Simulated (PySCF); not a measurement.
# C₄H₉Ga: NMR shifts at several levels of theory

Aim: compute the NMR shifts of C₄H₉Ga (`[GaH2][CH]1CCC1`) at several levels, and see how far they spread and what each costs.

The runs use PySCF 2.14.0, with density-fitted response routines of our own; the level of theory stands in each step. All values are computed, except where a source is named. Atoms count from 0, in the outputs and in this text.

1 further run of the same task is left out (for a known fault of the program). Runs told in other sessions of the task aren't counted.

**1. The molecule as given**

14 atoms, charge 0, multiplicity 1; geometry from: GFN2-xTB. The atoms were then displaced at random by about 0.01 Å, so the start is not that level's minimum.

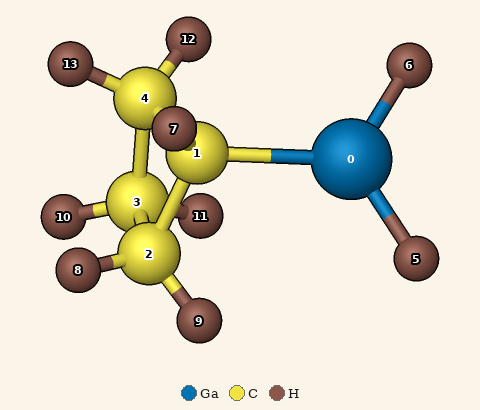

The starting geometry (gallium blue, carbon yellow, hydrogen brown), atoms numbered.

**2. Optimising the geometry at PBE0-D3(BJ)/def2-SVP**

Job settings and geometry (Å):

```
{"job": {"xc": "PBE0", "basis": "def2-SVP", "d3": "d3bj", "grid": 1, "shake": 0.01, "kind": "geom"}, "charge": 0, "multiplicity": 1}
Ga     1.964860     0.478220     0.448700
C      0.150540    -0.427200     0.807480
C     -0.286250    -1.138310    -0.499130
C     -0.932480     0.162070    -0.914580
C     -0.960680     0.605390     0.541700
H      3.092730    -0.171890    -0.418200
H      2.218750     2.016010     0.853940
H      0.062980    -1.008180     1.719380
H     -0.973130    -1.943420    -0.298980
H      0.534840    -1.496100    -1.136150
H     -1.939720     0.070970    -1.398470
H     -0.293410     0.787470    -1.512040
H     -0.740930     1.675970     0.725980
H     -1.905260     0.373930     1.072590
```

Started as:

```
$ OMP_NUM_THREADS=1 python probes_run.py task.json out
```

This one command runs all jobs of the session in turn.

Standard output:

```text
step   0  E = -2081.83513983  max force = 0.046523
step   1  E = -2081.84265832  max force = 0.003585
step   2  E = -2081.84302730  max force = 0.003797
step   3  E = -2081.84323689  max force = 0.003762
step   4  E = -2081.84336389  max force = 0.001931
step   5  E = -2081.84339871  max force = 0.000639
step   6  E = -2081.84340392  max force = 0.000311
optimisation converged
```

It took 52 s on 1 thread of Arm Neoverse V1, shared host; peak memory 0.52 GiB.

Along the way:

```
step  energy from step 0 (eV)  largest force component (eV/Å)
   0                   0.0000                          2.3923
   1                  -0.2046                          0.1843
   2                  -0.2146                          0.1952
   3                  -0.2203                          0.1934
   4                  -0.2238                          0.0993
   5                  -0.2247                          0.0329
   6                  -0.2249                          0.0160
```

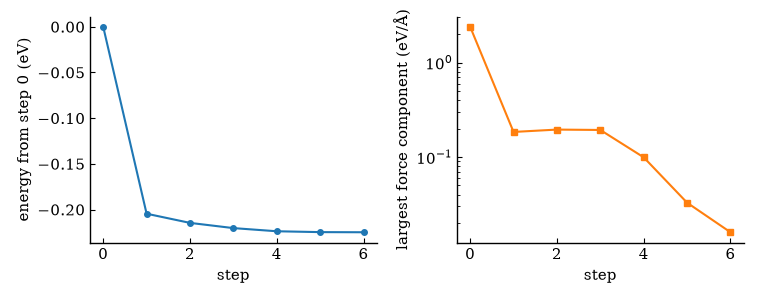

Energy and force, step by step.

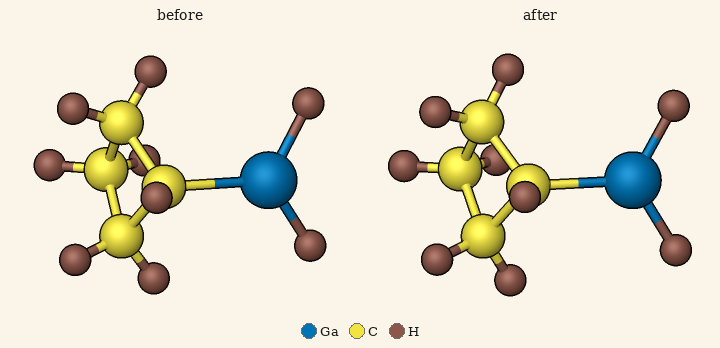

Before and after, at one scale.

Close pairs (by a distance rule), those that changed most:

```
  bond  before (Å)  after (Å)  change (Å)
Ga0–C1       2.059      1.977      -0.083
Ga0–H6       1.610      1.578      -0.032
 C2–C3       1.510      1.540      +0.029
C3–H11       1.075      1.103      +0.028
 C2–H8       1.077      1.103      +0.026
 C1–H7       1.085      1.107      +0.022
C3–H10       1.121      1.101      -0.021
 C3–C4       1.523      1.540      +0.017
```

The next job starts from the end point, and lists it.

```
                         at the end point                value
  point group (found at 0.08 Å tolerance)                   Cs
rotational constants (GHz, main isotopes)  7.592, 1.799, 1.678
                        dipole moment (D)                 0.84
```

**3. Shielding tensors: HF/pcSseg-1**

Job settings and geometry (Å):

```
{"job": {"kind": "nmr", "xc": "HF", "basis": "pcSseg-1", "pop": false}, "charge": 0, "multiplicity": 1}
Ga     2.023370     0.459662     0.586583
C      0.213175    -0.328121     0.683269
C     -0.270845    -1.096594    -0.571024
C     -1.051257     0.165300    -0.982322
C     -0.968970     0.651213     0.476403
H      3.198064    -0.326689    -0.114073
H      2.305494     1.867389     1.241243
H      0.193802    -0.902701     1.629200
H     -0.955565    -1.918650    -0.303379
H      0.475909    -1.496656    -1.275931
H     -2.046963     0.037917    -1.433586
H     -0.452752     0.805783    -1.652380
H     -0.810805     1.727013     0.655842
H     -1.857558     0.340376     1.050607
```

With the program's defaults for keys left out, this is: GIAO HF/pcSseg-1 NMR shielding, non-relativistic, gas phase.

Standard output:

```text
final grid: 106472 points
cycle   1  E = -2079.5759870075  dE =  2.358e-01  |g| = 5.420e-01  |ddm| = 3.234e+00
cycle   2  E = -2079.6302181917  dE = -5.423e-02  |g| = 2.968e-01  |ddm| = 5.554e-01
cycle   3  E = -2079.6386504976  dE = -8.432e-03  |g| = 6.997e-02  |ddm| = 1.737e-01
cycle   4  E = -2079.6398103468  dE = -1.160e-03  |g| = 6.957e-03  |ddm| = 9.031e-02
cycle   5  E = -2079.6398297952  dE = -1.945e-05  |g| = 2.962e-03  |ddm| = 1.339e-02
cycle   6  E = -2079.6398322914  dE = -2.496e-06  |g| = 5.436e-04  |ddm| = 3.291e-03
cycle   7  E = -2079.6398324494  dE = -1.580e-07  |g| = 1.321e-04  |ddm| = 1.179e-03
cycle   8  E = -2079.6398324600  dE = -1.063e-08  |g| = 5.426e-05  |ddm| = 2.910e-04
cycle   9  E = -2079.6398324616  dE = -1.560e-09  |g| = 1.176e-05  |ddm| = 1.157e-04
cycle  10  E = -2079.6398324617  dE = -1.369e-10  |g| = 3.300e-06  |ddm| = 3.744e-05
converged SCF energy = -2079.6398324617

GIAO shielding tensors (ppm)
atom      isotropic    diamagn.    paramagn.     s11        s22        s33       span
  0 Ga    1346.097    2636.187   -1290.090   1156.197   1375.986   1506.107    349.910
  1 C      170.373     251.670     -81.297    157.893    165.808    187.418     29.525
  2 C      165.842     245.312     -79.469    150.886    167.520    179.122     28.237
  3 C      166.744     247.985     -81.241    152.866    173.073    174.293     21.426
  4 C      165.907     245.330     -79.423    150.956    167.595    179.169     28.213
  5 H       26.208      28.065      -1.857     21.083     22.124     35.418     14.335
  6 H       26.217      28.073      -1.857     21.097     22.125     35.427     14.330
  7 H       30.842      31.713      -0.871     26.929     28.386     37.211     10.282
  8 H       29.358      30.548      -1.189     26.443     26.605     35.028      8.585
  9 H       29.842      30.439      -0.597     25.426     27.538     36.563     11.137
 10 H       29.910      29.803       0.107     25.812     26.162     37.756     11.944
 11 H       30.223      30.645      -0.422     27.480     28.323     34.866      7.386
 12 H       29.847      30.456      -0.609     25.433     27.552     36.556     11.123
 13 H       29.359      30.557      -1.197     26.442     26.600     35.036      8.594
```

Run time: 8.1 s. Hardware: 1 thread of Arm Neoverse V1, shared host; peak memory 0.85 GiB.

The references, computed at this level on geometries of the same kind, shield at (ppm): 1H TMS 31.69, 13C TMS 190.8, 71Ga GaH4- 1839. Their shielding less the atom's gives the shift. The references are single molecules in the gas phase. Shifts against hydride references such as AlH4− lie on their own scale. Atoms listed in one row are averaged.

```
  atoms                         environment  σ (ppm)  δ (ppm)
 C2, C4                   sp3 CH2 in a ring    165.9     25.0
     C3                   sp3 CH2 in a ring    166.7     24.1
     C1                 sp3 CH bonded to Ga    170.4     20.5
 H5, H6        hydrogen on a Ga bonded to C    26.21     5.47
H8, H13    hydrogen on an sp3 CH2 in a ring    29.36     2.33
H9, H12    hydrogen on an sp3 CH2 in a ring    29.84     1.84
    H10    hydrogen on an sp3 CH2 in a ring    29.91     1.78
    H11    hydrogen on an sp3 CH2 in a ring    30.22     1.46
     H7  hydrogen on an sp3 CH bonded to Ga    30.84     0.84
    Ga0                 Ga bonded to C, 2 H     1346      493
```

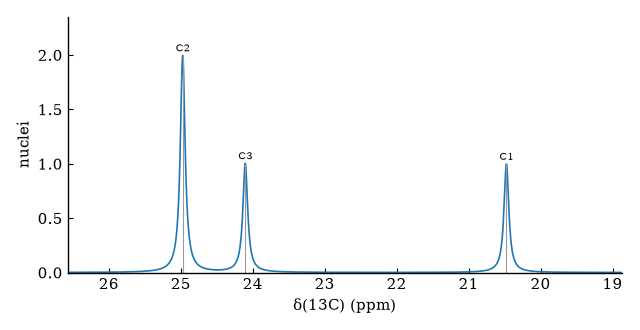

13C lines at the computed shifts, without couplings. Lines are broadened to a width of 0.08 ppm (Lorentzian).

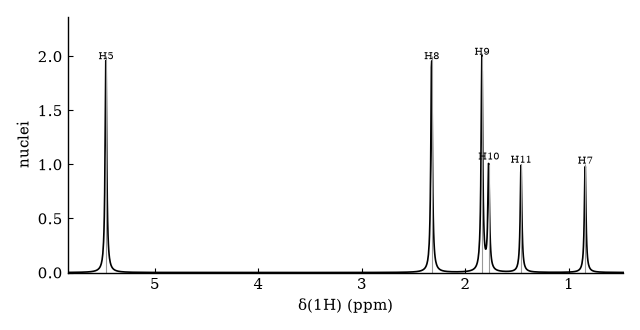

1H lines at the computed shifts, without couplings. Lines are broadened to a width of 0.02 ppm (Lorentzian).

Ring of atoms C1, C2, C3, C4: NICS(0) -2.1, NICS(1) -1.7, NICS(1)zz 3.1 ppm (means of both faces). The ring holds saturated atoms, so no π current runs round it: these values come from its σ bonds, any local π bonds and neighbouring rings, and say nothing of aromaticity.

**4. NMR shieldings: LDA/pcSseg-1**

Same as in step 3 but for these lines:

```diff
@@ -1,2 +1,2 @@
-{"job": {"kind": "nmr", "xc": "HF", "basis": "pcSseg-1", "pop": false}, "charge": 0, "multiplicity": 1}
+{"job": {"kind": "nmr", "xc": "LDA", "basis": "pcSseg-1", "pop": false}, "charge": 0, "multiplicity": 1}
 Ga     2.023370     0.459662     0.586583
```

With the program's defaults for keys left out, this is: GIAO LDA/pcSseg-1 NMR shielding, non-relativistic, gas phase.

Standard output:

```text
coarse grid: 50384 points
cycle   1  E = -2077.7097478612  dE = -2.133e-01  |g| = 1.470e+00  |ddm| = 3.434e+00
cycle   2  E = -2077.0886303729  dE =  6.211e-01  |g| = 2.323e+00  |ddm| = 2.325e+00
cycle   3  E = -2077.8831589583  dE = -7.945e-01  |g| = 3.889e-01  |ddm| = 2.035e+00
cycle   4  E = -2077.9225570668  dE = -3.940e-02  |g| = 1.353e-01  |ddm| = 5.146e-01
cycle   5  E = -2077.9256331165  dE = -3.076e-03  |g| = 4.249e-02  |ddm| = 1.655e-01
cycle   6  E = -2077.9260801518  dE = -4.470e-04  |g| = 1.189e-02  |ddm| = 6.468e-02
cycle   7  E = -2077.9261131937  dE = -3.304e-05  |g| = 2.785e-03  |ddm| = 1.207e-02
cycle   8  E = -2077.9261149868  dE = -1.793e-06  |g| = 6.095e-04  |ddm| = 3.991e-03
final grid: 106472 points
cycle   9  E = -2077.9261012555  dE = -3.129e-08  |g| = 7.409e-04  |ddm| = 3.179e-03
cycle  10  E = -2077.9261011440  dE =  1.115e-07  |g| = 1.060e-03  |ddm| = 2.396e-03
cycle  11  E = -2077.9261013813  dE = -2.372e-07  |g| = 1.507e-04  |ddm| = 1.261e-03
cycle  12  E = -2077.9261013868  dE = -5.542e-09  |g| = 1.905e-05  |ddm| = 1.842e-04
cycle  13  E = -2077.9261013869  dE = -8.640e-11  |g| = 5.781e-06  |ddm| = 2.275e-05
converged SCF energy = -2077.9261013869

GIAO shielding tensors (ppm)
atom      isotropic    diamagn.    paramagn.     s11        s22        s33       span
  0 Ga     822.713    2637.028   -1814.315    442.120    762.024   1263.995    821.874
  1 C      136.754     251.438    -114.685    116.146    135.632    158.483     42.337
  2 C      148.338     247.666     -99.327    131.127    148.222    165.667     34.540
  3 C      150.784     249.861     -99.076    138.138    154.741    159.474     21.336
  4 C      148.452     247.666     -99.214    131.230    148.354    165.772     34.543
  5 H       23.366      26.854      -3.488     18.076     20.574     31.448     13.372
  6 H       23.378      26.862      -3.483     18.099     20.572     31.464     13.364
  7 H       29.020      30.082      -1.062     25.786     27.238     34.037      8.251
  8 H       28.115      29.650      -1.534     25.623     26.064     32.660      7.037
  9 H       28.424      29.569      -1.145     24.703     26.314     34.254      9.551
 10 H       28.945      28.946      -0.002     25.125     25.686     36.022     10.897
 11 H       29.124      30.071      -0.947     27.189     27.331     32.852      5.663
 12 H       28.426      29.580      -1.155     24.712     26.321     34.245      9.533
 13 H       28.119      29.658      -1.540     25.606     26.076     32.674      7.068
```

Wall time 20 s (1 thread of Arm Neoverse V1, shared host); peak memory 0.85 GiB.

Key values: δ C1 44.0, C2 32.3, C3 29.9, Ga0 831, H5 7.46, H8 2.71 ppm (means over like atoms).

**5. Nuclear shieldings: PBE/pcSseg-1**

Same as in step 4 but for these lines:

```diff
@@ -1,2 +1,2 @@
-{"job": {"kind": "nmr", "xc": "LDA", "basis": "pcSseg-1", "pop": false}, "charge": 0, "multiplicity": 1}
+{"job": {"kind": "nmr", "xc": "PBE", "basis": "pcSseg-1", "pop": false}, "charge": 0, "multiplicity": 1}
 Ga     2.023370     0.459662     0.586583
```

Level: GIAO PBE/pcSseg-1 NMR shielding, non-relativistic, gas phase.

Standard output:

```text
coarse grid: 50384 points
cycle   1  E = -2081.7122929246  dE = -2.231e-01  |g| = 1.380e+00  |ddm| = 3.439e+00
cycle   2  E = -2081.2338583111  dE =  4.784e-01  |g| = 2.125e+00  |ddm| = 2.213e+00
cycle   3  E = -2081.8804957150  dE = -6.466e-01  |g| = 3.158e-01  |ddm| = 1.836e+00
cycle   4  E = -2081.9058481635  dE = -2.535e-02  |g| = 1.203e-01  |ddm| = 4.347e-01
cycle   5  E = -2081.9084658304  dE = -2.618e-03  |g| = 2.996e-02  |ddm| = 1.358e-01
cycle   6  E = -2081.9086844943  dE = -2.187e-04  |g| = 9.026e-03  |ddm| = 4.502e-02
cycle   7  E = -2081.9087034809  dE = -1.899e-05  |g| = 1.960e-03  |ddm| = 9.056e-03
cycle   8  E = -2081.9087043922  dE = -9.113e-07  |g| = 4.520e-04  |ddm| = 2.839e-03
final grid: 106472 points
cycle   9  E = -2081.9086911233  dE = -4.765e-08  |g| = 5.527e-04  |ddm| = 2.967e-03
cycle  10  E = -2081.9086910640  dE =  5.933e-08  |g| = 7.633e-04  |ddm| = 1.753e-03
cycle  11  E = -2081.9086911957  dE = -1.317e-07  |g| = 1.067e-04  |ddm| = 9.311e-04
cycle  12  E = -2081.9086911986  dE = -2.847e-09  |g| = 8.295e-06  |ddm| = 1.265e-04
cycle  13  E = -2081.9086911986  dE = -4.366e-11  |g| = 9.604e-07  |ddm| = 1.509e-05
converged SCF energy = -2081.9086911986

GIAO shielding tensors (ppm)
atom      isotropic    diamagn.    paramagn.     s11        s22        s33       span
  0 Ga     950.190    2637.293   -1687.103    626.159    928.019   1296.390    670.231
  1 C      140.236     251.376    -111.140    125.353    136.568    158.786     33.433
  2 C      147.545     247.069     -99.523    130.657    147.570    164.408     33.751
  3 C      149.653     249.160     -99.507    136.548    155.166    157.246     20.698
  4 C      147.647     247.071     -99.424    130.750    147.694    164.496     33.746
  5 H       24.289      27.576      -3.287     18.958     21.270     32.640     13.682
  6 H       24.300      27.583      -3.283     18.980     21.268     32.654     13.675
  7 H       29.501      30.683      -1.182     26.265     27.813     34.427      8.162
  8 H       28.551      30.015      -1.464     26.151     26.494     33.009      6.859
  9 H       28.872      30.026      -1.154     25.188     26.863     34.564      9.376
 10 H       29.296      29.259       0.037     25.586     26.143     36.158     10.572
 11 H       29.542      30.514      -0.971     27.702     27.740     33.186      5.484
 12 H       28.874      30.039      -1.165     25.195     26.870     34.556      9.361
 13 H       28.554      30.024      -1.470     26.135     26.505     33.022      6.887
```

It took 24 s on 1 thread of Arm Neoverse V1, shared host; peak memory 0.82 GiB.

This run: δ C1 39.8, C2 32.4, C3 30.4, Ga0 714, H5 6.90, H8 2.64 ppm (means over like atoms).

**6. Shielding tensors: BLYP/pcSseg-1**

Same as in step 5 but for these lines:

```diff
@@ -1,2 +1,2 @@
-{"job": {"kind": "nmr", "xc": "PBE", "basis": "pcSseg-1", "pop": false}, "charge": 0, "multiplicity": 1}
+{"job": {"kind": "nmr", "xc": "BLYP", "basis": "pcSseg-1", "pop": false}, "charge": 0, "multiplicity": 1}
 Ga     2.023370     0.459662     0.586583
```

With the program's defaults for keys left out, this is: GIAO BLYP/pcSseg-1 NMR shielding, non-relativistic, gas phase.

Standard output:

```text
coarse grid: 50384 points
cycle   1  E = -2082.1862593632  dE = -2.087e-01  |g| = 1.421e+00  |ddm| = 3.465e+00
cycle   2  E = -2081.6135014999  dE =  5.728e-01  |g| = 2.246e+00  |ddm| = 2.353e+00
cycle   3  E = -2082.3619450447  dE = -7.484e-01  |g| = 3.593e-01  |ddm| = 2.004e+00
cycle   4  E = -2082.3953154867  dE = -3.337e-02  |g| = 1.301e-01  |ddm| = 4.906e-01
cycle   5  E = -2082.3983222731  dE = -3.007e-03  |g| = 3.582e-02  |ddm| = 1.538e-01
cycle   6  E = -2082.3986388564  dE = -3.166e-04  |g| = 1.113e-02  |ddm| = 5.407e-02
cycle   7  E = -2082.3986681587  dE = -2.930e-05  |g| = 2.250e-03  |ddm| = 1.101e-02
cycle   8  E = -2082.3986693686  dE = -1.210e-06  |g| = 5.053e-04  |ddm| = 3.368e-03
final grid: 106472 points
cycle   9  E = -2082.3986231968  dE = -5.045e-08  |g| = 5.861e-04  |ddm| = 2.816e-03
cycle  10  E = -2082.3986231387  dE =  5.808e-08  |g| = 7.907e-04  |ddm| = 1.869e-03
cycle  11  E = -2082.3986232782  dE = -1.395e-07  |g| = 1.221e-04  |ddm| = 9.887e-04
cycle  12  E = -2082.3986232819  dE = -3.708e-09  |g| = 1.443e-05  |ddm| = 1.404e-04
cycle  13  E = -2082.3986232819  dE = -3.911e-11  |g| = 4.940e-06  |ddm| = 1.841e-05
converged SCF energy = -2082.3986232819

GIAO shielding tensors (ppm)
atom      isotropic    diamagn.    paramagn.     s11        s22        s33       span
  0 Ga     929.445    2637.292   -1707.847    586.792    911.358   1290.184    703.392
  1 C      132.819     250.415    -117.596    116.943    130.345    151.170     34.227
  2 C      141.727     246.717    -104.990    124.783    141.442    158.957     34.174
  3 C      143.773     248.442    -104.669    130.708    149.672    150.940     20.232
  4 C      141.829     246.717    -104.888    124.874    141.572    159.041     34.167
  5 H       24.442      27.948      -3.506     19.118     21.476     32.732     13.614
  6 H       24.454      27.955      -3.501     19.141     21.474     32.747     13.606
  7 H       29.682      30.688      -1.006     26.691     28.116     34.240      7.550
  8 H       28.744      30.074      -1.330     26.454     26.799     32.980      6.526
  9 H       29.026      30.191      -1.164     25.502     27.125     34.452      8.950
 10 H       29.439      29.217       0.222     25.889     26.439     35.989     10.099
 11 H       29.734      30.795      -1.061     27.960     28.019     33.223      5.262
 12 H       29.028      30.205      -1.176     25.509     27.131     34.444      8.936
 13 H       28.746      30.083      -1.337     26.438     26.810     32.992      6.554
```

Run time: 24 s. Hardware: 1 thread of Arm Neoverse V1, shared host; peak memory 0.81 GiB.

Key values: δ C1 42.5, C2 33.5, C3 31.5, Ga0 723, H5 6.91, H8 2.62 ppm (means over like atoms).

**7. NMR shieldings: BP86/pcSseg-1**

Same as in step 6 but for these lines:

```diff
@@ -1,2 +1,2 @@
-{"job": {"kind": "nmr", "xc": "BLYP", "basis": "pcSseg-1", "pop": false}, "charge": 0, "multiplicity": 1}
+{"job": {"kind": "nmr", "xc": "BP86", "basis": "pcSseg-1", "pop": false}, "charge": 0, "multiplicity": 1}
 Ga     2.023370     0.459662     0.586583
```

With the program's defaults for keys left out, this is: GIAO BP86/pcSseg-1 NMR shielding, non-relativistic, gas phase.

Standard output:

```text
coarse grid: 50384 points
cycle   1  E = -2082.4951669915  dE = -2.199e-01  |g| = 1.376e+00  |ddm| = 3.440e+00
cycle   2  E = -2082.0331907938  dE =  4.620e-01  |g| = 2.112e+00  |ddm| = 2.149e+00
cycle   3  E = -2082.6625308320  dE = -6.293e-01  |g| = 3.068e-01  |ddm| = 1.781e+00
cycle   4  E = -2082.6863973108  dE = -2.387e-02  |g| = 1.194e-01  |ddm| = 4.216e-01
cycle   5  E = -2082.6889993422  dE = -2.602e-03  |g| = 2.909e-02  |ddm| = 1.306e-01
cycle   6  E = -2082.6892051687  dE = -2.058e-04  |g| = 8.878e-03  |ddm| = 4.350e-02
cycle   7  E = -2082.6892235285  dE = -1.836e-05  |g| = 1.939e-03  |ddm| = 8.857e-03
cycle   8  E = -2082.6892243525  dE = -8.240e-07  |g| = 4.391e-04  |ddm| = 2.760e-03
final grid: 106472 points
cycle   9  E = -2082.6891833604  dE = -6.826e-08  |g| = 5.147e-04  |ddm| = 2.775e-03
cycle  10  E = -2082.6891833433  dE =  1.708e-08  |g| = 6.944e-04  |ddm| = 1.649e-03
cycle  11  E = -2082.6891834187  dE = -7.543e-08  |g| = 1.016e-04  |ddm| = 8.790e-04
cycle  12  E = -2082.6891834213  dE = -2.616e-09  |g| = 9.940e-06  |ddm| = 1.167e-04
cycle  13  E = -2082.6891834213  dE = -1.774e-11  |g| = 3.187e-06  |ddm| = 1.442e-05
converged SCF energy = -2082.6891834213

GIAO shielding tensors (ppm)
atom      isotropic    diamagn.    paramagn.     s11        s22        s33       span
  0 Ga     936.334    2637.312   -1700.978    601.955    914.629   1292.419    690.464
  1 C      139.477     251.999    -112.522    124.812    136.335    157.285     32.473
  2 C      147.175     247.510    -100.336    130.200    147.353    163.971     33.771
  3 C      149.375     249.606    -100.231    136.066    155.098    156.963     20.897
  4 C      147.273     247.511    -100.238    130.283    147.479    164.057     33.774
  5 H       24.298      27.616      -3.318     18.966     21.298     32.628     13.662
  6 H       24.309      27.623      -3.314     18.988     21.296     32.643     13.655
  7 H       29.534      30.749      -1.215     26.319     27.889     34.394      8.075
  8 H       28.633      30.101      -1.467     26.252     26.576     33.073      6.821
  9 H       28.937      30.104      -1.167     25.244     26.939     34.628      9.384
 10 H       29.363      29.308       0.055     25.677     26.200     36.214     10.537
 11 H       29.594      30.629      -1.035     27.740     27.816     33.225      5.484
 12 H       28.939      30.117      -1.178     25.251     26.947     34.620      9.369
 13 H       28.636      30.110      -1.474     26.236     26.586     33.085      6.848
```

It took 24 s on 1 thread of Arm Neoverse V1, shared host; peak memory 0.81 GiB.

This run: δ C1 40.3, C2 32.5, C3 30.4, Ga0 723, H5 6.96, H8 2.63 ppm (means over like atoms).

(Part 1 of 2 ends here.)
